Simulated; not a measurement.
# CBrCuO: what the fields show

```yaml
atoms:
  - { symbol: C, position_ang: [0.0000, 0.0000, -2.3497] }
  - { symbol: Br, position_ang: [0.0000, 0.0000, 2.8704] }
  - { symbol: Cu, position_ang: [0.0000, 0.0000, 0.6804] }
  - { symbol: O, position_ang: [0.0000, 0.0000, -1.2011] }
```

Geometry: r2SCAN-D4/def2-SVP.

The calculation used isolated molecule in a Gaussian basis; Kohn-Sham density functional theory, functional PBE0.

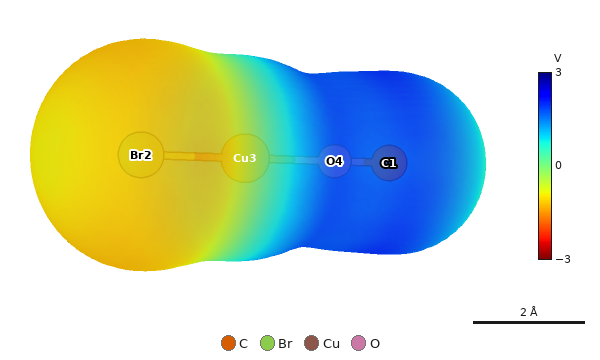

Figure 1. The electrostatic potential painted on the density surface at 0.002 e/bohr³, seen at a tilt; the colour scale runs from red (negative) to blue (positive).

> Describe the electrostatic potential map.

The most negative region (about −1.2 V) lies over Br2, the most positive (about +2.0 V) over C1.

> How polar is the molecule by this calculation?

Its dipole moment is 5.97 D.

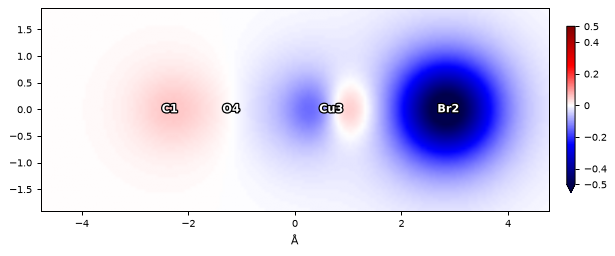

Figure 2. The HOMO on a plane 0.8 Å above a plane that holds the molecular axis (values in Å⁻³ᐟ²; the overall sign is arbitrary).

> Where does this orbital lie, and at what energy?

By Hirshfeld shares it lies mainly on Br2 (about 80 %) and Cu3 (about 20 %). It is one of a degenerate set, so its orientation is arbitrary. Its energy is −7.12 eV.

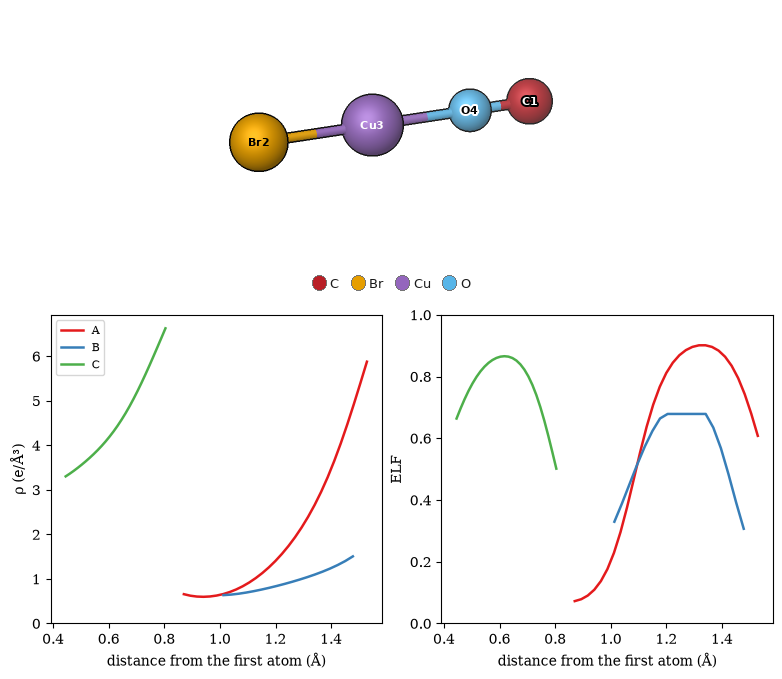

Figure 3. Total electron density and electron localisation function along straight lines between neighbouring atoms. The curves leave out the atomic cores. The structure is drawn too.

> Which curve belongs to which contact (Cu–Br, Cu–O and C–O)? The first atom named is at distance zero.

Curve A: Cu–O (1.88 Å): the density is about 0.6 e/Å³ at the midpoint; the ELF peaks at about 0.90 in the valence shell of O, 0.5 Å from its nucleus, and is about 0.10 at the midpoint. Curve B: Cu–Br (2.19 Å): the density is about 0.7 e/Å³ at the midpoint; the ELF peaks at about 0.70 in the valence shell of Br, 1.0 Å from its nucleus, and is about 0.50 at the midpoint. Curve C: C–O (1.15 Å): ρ is about 4 e/Å³ halfway; the ELF peaks at about 0.85 between the atoms (a multiple bond).

Cost: the run behind this (4 atoms in its input) took 6.9 s of wall time on 2 threads of Arm Neoverse V2. Command: `dft run input.yaml --threads 2 --pin off --max-ram 4350MiB --events-out events.jsonl --progress --plain --runs-dir runs`. The host was shared with other jobs. The program was a development build.
